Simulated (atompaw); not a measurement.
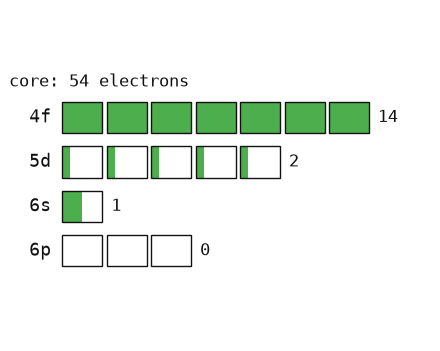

Figure 1. The valence shells of the reference configuration: a box for each of the 2l + 1 orbitals, shaded by the share of the shell that is filled, with the electron count at the right.

## Pseudopotential generation, with input and output: Hf

System: hafnium (Hf, Z = 72), core [Xe], reference valence 4f14 5d2 6s1 6p0 (an ion of charge +1), valence charge 18.
Method: PAW (atompaw) potential, PBEsol, scalar-relativistic, made with atompaw 4.2.0.5.

### The input
```
Hf 72
GGA-PBESOL scalarrelativistic loggrid 2001 logderivrange -4 5 226
6 6 5 4 0 0
6 0 1
6 1 0
5 2 2
0 0 0
c
c
c
c
c
v
c
c
c
c
v
c
c
v
v
3
2.75 2.10 2.15 2.25
y
0.4
n
y
0.1
n
y
3.25
n
y
2.85
n
custom polynom vanderbiltortho sinc
bessel
2.75
2.75
2.75
2.75
1.70
2.75
0.70
0.70
```

The lines that ask for output files, and the closing END, are left off the end of the input.

Hardware: 1 CPU thread, shared host.

Launched with:
```bash
atompaw < Hf.input > Hf.log
```

### Log
```
 Completed calculations for Hf (AE)

 Exchange-correlation type: GGA, Perdew-Burke-Ernzerhof modified (PBEsol)

 Radial integration grid is logarithmic
 r0 =   9.4764859E-05 h =   6.8230699E-03   n =      2001 rmax =   8.0000000E+01

 Scalar relativistic calculation

 AEatom converged in  43 iterations
   nz     =  72.00
   delta  =       6.556439470482E-16

 All Electron Orbital energies:
  n  l      occupancy      energy
  1  0      2.0000000E+00 -4.7973094E+03
  2  0      2.0000000E+00 -8.2087384E+02
  3  0      2.0000000E+00 -1.8741603E+02
  4  0      2.0000000E+00 -3.8143124E+01
  5  0      2.0000000E+00 -5.4384791E+00
  6  0      1.0000000E+00 -8.0903667E-01
  2  1      6.0000000E+00 -7.2088686E+02
  3  1      6.0000000E+00 -1.5755142E+02
  4  1      6.0000000E+00 -2.8345414E+01
  5  1      6.0000000E+00 -3.1275883E+00
  6  1      0.0000000E+00 -4.6545719E-01
  3  2      1.0000000E+01 -1.2220186E+02
  4  2      1.0000000E+01 -1.5689642E+01
  5  2      2.0000000E+00 -6.7980653E-01
  4  3      1.4000000E+01 -1.7502843E+00

 Total energy
   Total                    :   -30146.73525662141765

 ---
 Completed calculations for Hf (SC)

 Exchange-correlation type: GGA, Perdew-Burke-Ernzerhof modified (PBEsol)

 Radial integration grid is logarithmic
 r0 =   9.4764859E-05 h =   6.8230699E-03   n =      2001 rmax =   8.0000000E+01

 Scalar relativistic calculation

 SCatom converged in   3 iterations
   nz     =  72.00
   delta  =       7.625833128733E-17

 Valence Electron Orbital energies:
  n  l      occupancy      energy
   6  0      1.0000000E+00 -8.0903667E-01
   6  1      0.0000000E+00 -4.6545719E-01
   5  2      2.0000000E+00 -6.7980653E-01
   4  3      1.4000000E+01 -1.7502843E+00

 Total energy
   Total                    :   -30146.73525661797976
   Valence                  :     -875.15229656063025

 PAW parameters:
       lmax =            3
         rc =    2.7682632724426979
        irc =         1508
   rc_shape =    2.1070452476132338
    rc_vloc =    2.1506211993138438
    rc_core =    2.2558351844578839
   Vloc: truncated form - Vps(r)=A.sin(qr)/r for r<rc
   Projector type: polynomial pseudization + Vanderbilt ortho.
   Sinc^2 compensation charge shape zeroed at   2.1070E+00

 Number of basis functions     8
 No.   n  nodes  l      Energy         Cp coeff         Occ
  1    6    5    0   -0.8090367E+00  0.1726496E+03  0.1000000E+01
  2  999    6    0    0.4000000E+00  0.8193960E+01  0.0000000E+00
  3    6    4    1   -0.4654572E+00  0.3764028E+04  0.0000000E+00
  4  999    5    1    0.1000000E+00  0.4437764E+03  0.0000000E+00
  5    5    2    2   -0.6798065E+00 -0.1030966E+01  0.2000000E+01
  6  999    3    2    0.3250000E+01  0.8728776E+00  0.0000000E+00
  7    4    0    3   -0.1750284E+01 -0.1197631E+00  0.1400000E+02
  8  999    1    3    0.2850000E+01 -0.2483498E-01  0.0000000E+00

 Eigenvalues of overlap operator (in the basis of projectors):
    1        1.28925316E-01
    2        3.95454351E-01
    3        8.80565748E-01
    4        1.86359055E+00
    5        2.96361619E+00
    6        7.26152086E+01
    7        7.96619251E+01
    8        2.74452027E+03

 Orbital leakage outside PAW augmentation regions
   orb  is_core?  %out_of_sphere
   1 0    T           0.00
   2 0    T           0.00
   3 0    T           0.00
   4 0    T           0.00
   5 0    T           0.12
   6 0    F          62.45
   2 1    T          -0.00
   3 1    T           0.00
   4 1    T           0.00
   5 1    T           1.03
   6 1    F          85.80
   3 2    T           0.00
   4 2    T           0.00
   5 2    F          25.91
   4 3    F           0.11

 Summary of PAW energies
   Total valence energy     :   -875.15230369179244
   Smooth energy            :    381.52199705804401
   One center               :  -1256.67430074983645
   Smooth kinetic           :    399.13050634259508
   Vloc energy              :      1.62356736570444
   Smooth exch-corr         :    -27.40994710593867
   One-center xc            :   -578.28753728446748
```

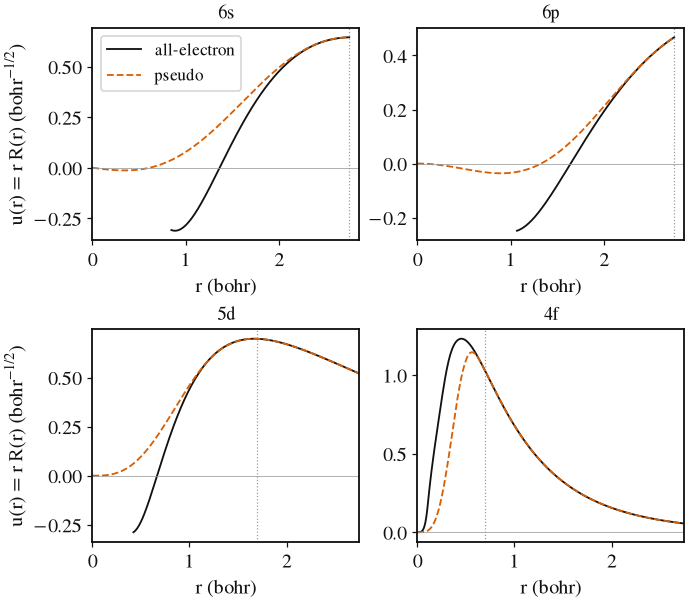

Figure 2. Pseudo-waves (dashed) against the all-electron radial functions (solid). Dotted lines mark the matching radii. The innermost oscillations of some all-electron curves aren't drawn. Pseudo-waves: 6s has a node at about 0.6 bohr; 6p has a node at about 1.3 bohr; 5d has no node; 4f has no node. The node in 6s and 6p is a flaw: the lowest valence state of a channel should be nodeless.

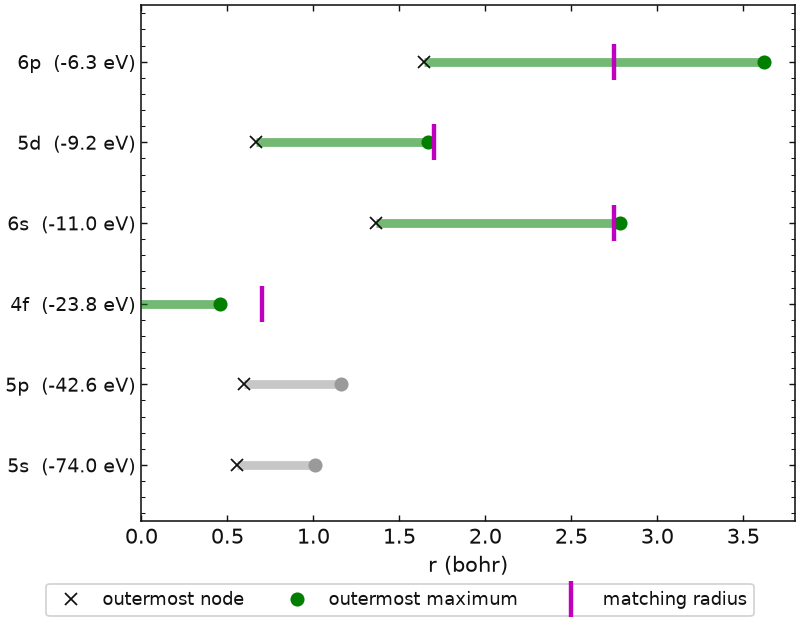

Figure 3. Outer shells of the all-electron reference atom: each bar runs from the outermost node (or the nucleus) to the outermost maximum of u(r); the tick is the radius chosen for the pseudo-wave. Shells without a tick have no pseudo-wave of their own. Levels, nodes and maxima are from ld1.x, scalar-relativistic.

- Radii against the shells: 4f: 0.70 bohr, outside the maximum; 6s: 2.75 bohr, between node and maximum; 5d: 1.70 bohr, outside the maximum; 6p: 2.75 bohr, between node and maximum.

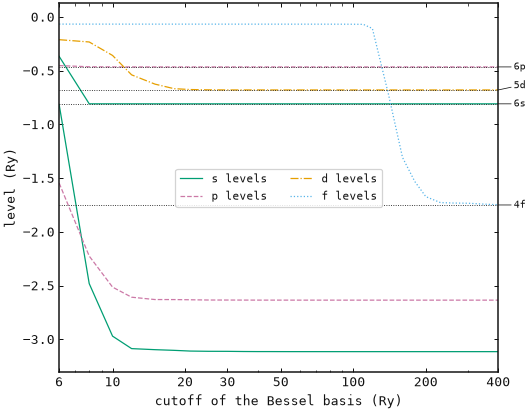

Figure 4. The pseudo-atom Hamiltonian at the reference potential is diagonalised in spherical Bessel functions (20 bohr box) up to the cutoff. Curves: the lowest levels of each channel that holds a bound state. Dotted lines: the all-electron valence levels.

- Ghost states: below the valence levels: s at -42.4 eV, p at -35.9 eV. A ghost is a state of the pseudo-atom that lies below a valence level of its channel, or is bound in a channel without one, and matches no all-electron valence level; bound levels above the valence ones can be real empty states. In Ry: s -3.12, p -2.64.
- Onset of the ghost: the lowest s curve lies clearly below the lowest valence level of its channel from about 8 Ry on and ends at -3.12 Ry.
- All-electron valence levels: 6s: -0.81 Ry; 6p: -0.47 Ry; 5d: -0.68 Ry; 4f: -1.75 Ry.

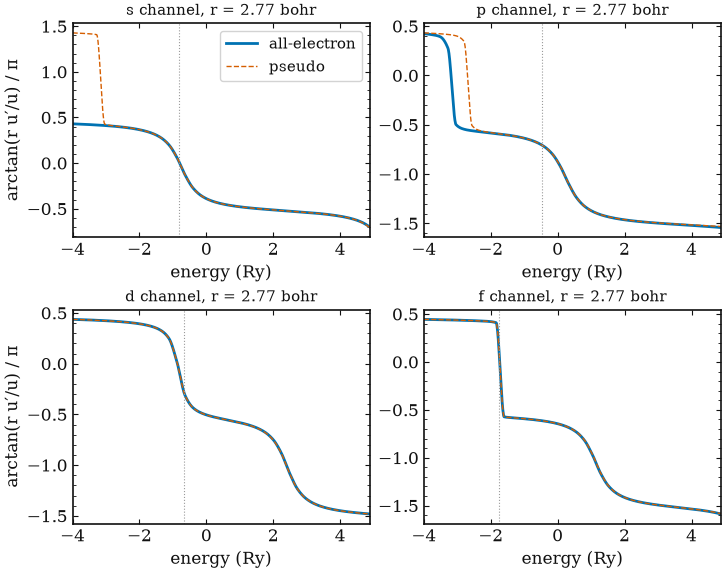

Figure 5. Unwrapped phase arctan(r u′/u) in units of π against energy, all-electron (solid) and pseudo (dashed); the pseudo phase is matched to the all-electron one at the reference energy. Here u = r R(r). A near-vertical step is a level narrower than the spacing of the points behind the curves. The dotted line marks the reference energy of the channel.

- Range over which the phases agree within 0.05 rad: s: from about -3.0 Ry upwards; p: from about -2.4 Ry upwards; d: over the whole range drawn; f: over the whole range drawn.
- Ghost states: Going away from the reference energies, the phases part by more than π/2 in: s at about -3.2 Ry (below its reference energy, pseudo phase higher, at the flagged ghost); p at about -2.7 Ry (below its reference energy, pseudo phase higher, at the flagged ghost). Such a step is either a state that only one of the two atoms has or an ordinary level shifted in energy. The separate test gives: ghost states below the valence levels: s at -42.4 eV, p at -35.9 eV.

### Key numbers

- outcome: generated, with a ghost state
- cutoffs needed: over 300 Ry and over 300 Ry (the cutoffs, on a coarse ladder, from which the occupation-weighted sum of valence levels, in a spherical-Bessel basis at the reference potential, stays within 10 and 1 mRy of its value at 400 Ry); ghost states and empty shells don't enter this sum
- ghost test: ghost states below the valence levels: s at -42.4 eV, p at -35.9 eV (spherical-Bessel basis up to 400 Ry, 20 bohr box)
- lowest eigenvalue of the overlap operator S in a Bessel basis (separate test): 0.15 (s channel)
- overlap eigenvalues printed by atompaw (projector basis): 0.129, 0.395, 0.881, 1.86, 2.96, 72.6, 79.7, 2.74e+03
- share of each valence orbital outside the PAW sphere: 6s 62 %, 6p 86 %, 5d 26 %, 4f 0 %
- range over which the phases arctan(r u′/u) at the test radius agree within 0.05 rad (a looser test near the poles than one of phase shifts): s: from about -3.0 Ry upwards; p: from about -2.4 Ry upwards; d: over the whole range computed; f: over the whole range computed
- valence energy, all-electron and PAW: −875.1523 and −875.1523 Ry
- wall time: 17 s

### Remarks

The potential has a bound ghost state, so it can't be used as it stands.
